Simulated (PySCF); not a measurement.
Polarizability calculation, with input and output: C₃H₄F₂ (charge +1)

- system: C₃H₄F₂, charge +1, multiplicity 2
- method: PBE/6-31G*, UKS (PySCF 2.14.0)

The geometry comes from this level: GFN2-xTB.

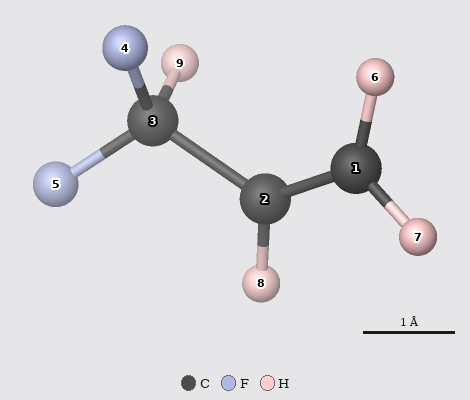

The input geometry (ball-and-stick view, seen at a tilt; atoms are numbered from 1 in the order of the input). Bond lengths as drawn: C–C 1.32 to 1.53 Å, C–F 1.32 Å and C–H 1.09 to 1.13 Å.

Input (calc.py)
```python
import numpy
from pyscf import gto, dft
from pyscf.prop.polarizability import uks

mol = gto.M(
    atom='''
C        0.690090      -0.202090       1.210050
C        0.535000       0.214820      -0.034680
C       -0.749130       0.057690      -0.844790
F       -1.487920      -0.978200      -0.481770
F       -0.547020       0.010950      -2.148120
H       -0.113530      -0.454490       1.898810
H        1.683960      -0.370800       1.627580
H        1.308630       0.719020      -0.615400
H       -1.320080       1.003090      -0.611670
''',
    max_memory=1860,
    charge=1,
    basis='6-31g*',
    verbose=3,
    spin=1,
)

mf = dft.UKS(mol, xc='pbe')
mf.conv_tol = 1e-10
mf.grids.level = 0
mf.kernel()
if not mf.converged:
    mf = mf.newton().run(mf.mo_coeff, mf.mo_occ)

etot = mf.e_tot
print('E = %.10f Eh' % etot)
pol = uks.Polarizability(mf)
alpha = pol.polarizability()
print('isotropic polarizability %.4f bohr^3' % (numpy.trace(alpha) / 3))
alpha_w = pol.polarizability_with_freq(freq=0.0774)
```

Run as:
```bash
OMP_NUM_THREADS=1 python calc.py
```

Log
```
WARN: HOMO -0.294793740111864 >= LUMO -0.294793740111864

converged SCF energy = -315.667127006735  <S^2> = 0.75233395  2S+1 = 2.0023326
E = -315.6671270067 Eh
isotropic polarizability 38.9966 bohr^3
```

Results in brief

```json
{"quantity": "outcome", "value": "converged"}
{"quantity": "total energy", "value": "−315.667127 hartree"}
{"quantity": "basis functions", "value": "78"}
{"quantity": "⟨S²⟩", "value": "0.752"}
{"quantity": "hardware", "value": "1 thread of Arm Neoverse V1, 24 GiB of memory available, shared host"}
{"quantity": "wall time", "value": "8.4 s"}
{"quantity": "peak memory", "value": "0.19 GiB"}
```

Notes

The record of the run, not the program, notes: dipole of an ion depends on the origin.
